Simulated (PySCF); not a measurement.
**C3H9NOSi2: density, localisation and related maps**

Input file:

```
{"job": {"kind": "nmr", "xc": "PBE0", "basis": "pcSseg-1", "pop": false}, "charge": 0, "multiplicity": 1}
O      2.657739    -0.774170     0.278153
C      1.652795    -0.814543    -0.710143
C      1.311103     0.388810    -1.533479
C      0.437210     0.041541    -0.623919
N     -0.729898     0.267619     0.066947
Si    -2.087058    -0.704957    -0.443602
Si    -0.521564     1.093790     1.590158
H      2.708321     0.118480     0.637143
H      1.637638    -1.819526    -1.116467
H      1.630922     1.052847    -2.300303
H     -2.145772    -0.579966    -1.900233
H     -3.238687    -0.115112     0.228661
H     -1.908205    -2.109646    -0.062251
H     -1.863030     1.506287     1.980225
H      0.367391     2.224940     1.309667
H      0.091096     0.223606     2.599443
```

Launched as:

```sh
OMP_NUM_THREADS=1 python ens_run.py task.json out
```

Geometry: GFN2-xTB.

All numbers below come from PBE0/pcSseg-1, SCF density, gas phase, non-relativistic (PySCF 2.14.0).

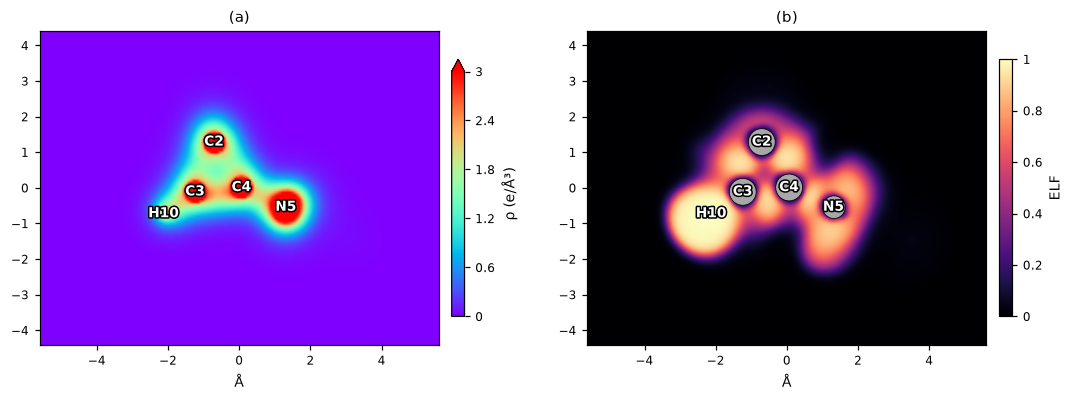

Figure 1. (a) electron density; (b) ELF on the plane of atoms C2, C4 and C3. Grey discs cover the atomic cores in the ELF map.

Question: What does the map show?

Answer:
- The section cuts through C, N and H sites.
- C–C (1.31 Å): the density is about 2.2 e/Å³ at the midpoint; the ELF peaks at about 0.85 between the atoms (a multiple bond).
- C–N (1.37 Å): ρ is about 2.2 e/Å³ halfway; the ELF peaks at about 0.90 between the atoms (a covalent bond).
- C–C (1.49 Å): the density is about 1.6 e/Å³ at the midpoint; the ELF peaks at about 0.80 between the atoms: localised, covalent bonding.
- C–H (1.06 Å): the density is about 2.1 e/Å³ at the midpoint; the ELF climbs to about 1 towards the hydrogen, as it does in any bond to H: a covalent bond by its length.
- The ELF also peaks beside N5, away from the bonds: lone-pair regions.

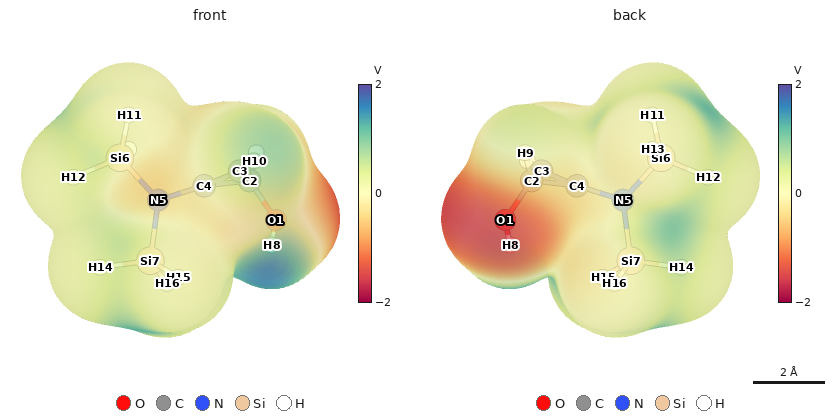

Figure 2. The molecular electrostatic potential painted on the density surface at 0.001 e/bohr³, seen from the front and from behind; the colour scale runs from red (negative) to blue (positive).

Question: Where is the surface potential most negative and most positive?

Answer: The most negative region (about −1.6 V, or −37 kcal/mol for a unit charge) lies over O1, the most positive (about +1.6 V, or +37 kcal/mol for a unit charge) over H8. O1 is a likely acceptor of a hydrogen bond.

Run time: the PBE0/pcSseg-1 NMR shielding run behind this (16 atoms in its input) took 30 s on one thread of Arm Neoverse V1, with a peak memory of 0.85 GiB. The host was shared, so the time is rough.
